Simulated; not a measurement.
# Fe on the Al site in AlN: how the atoms around it move

Fe on the Al site in AlN, a crystal with space group F4̄3m: charge state −1, in a supercell of 54 atoms whose total spin moment was set to 4 μB. The atoms were relaxed with r²SCAN.

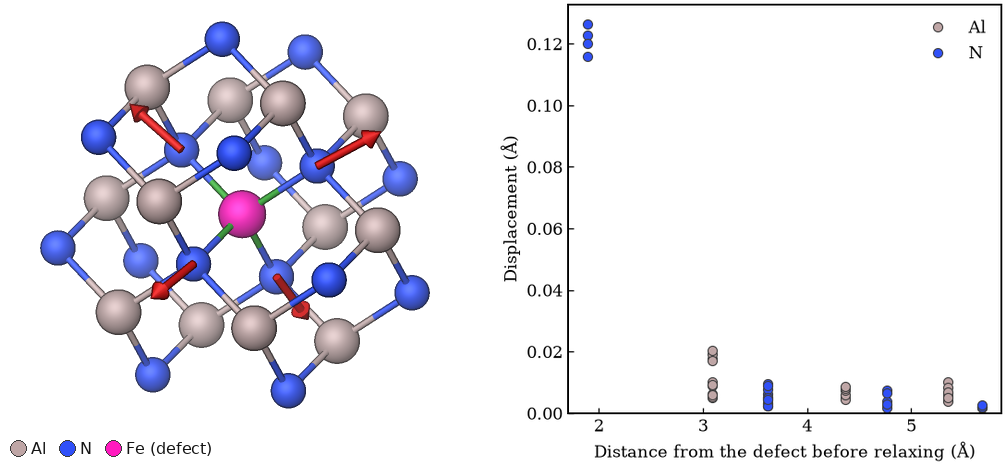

Left: the surroundings of the defect before relaxing, with arrows 12 times as long as the displacements. Right: how far each other atom moves.

The nearest neighbours of the Fe atom are four N. Their distance from it grows from 1.89 to 2.01 Å on average. The largest displacement of another atom is 0.13 Å; beyond 4.6 Å, half the shortest distance between a defect and its periodic image, no atom moves by more than 0.02 Å.

Cost of the run (relaxation of atoms, r2SCAN, spin-polarised, Al26FeN27, 54 atoms, charge -1, k-mesh 1×1×1, cutoff 500 eV): 3.4 min of wall time on 4 threads of Arm Neoverse V2, shared host.
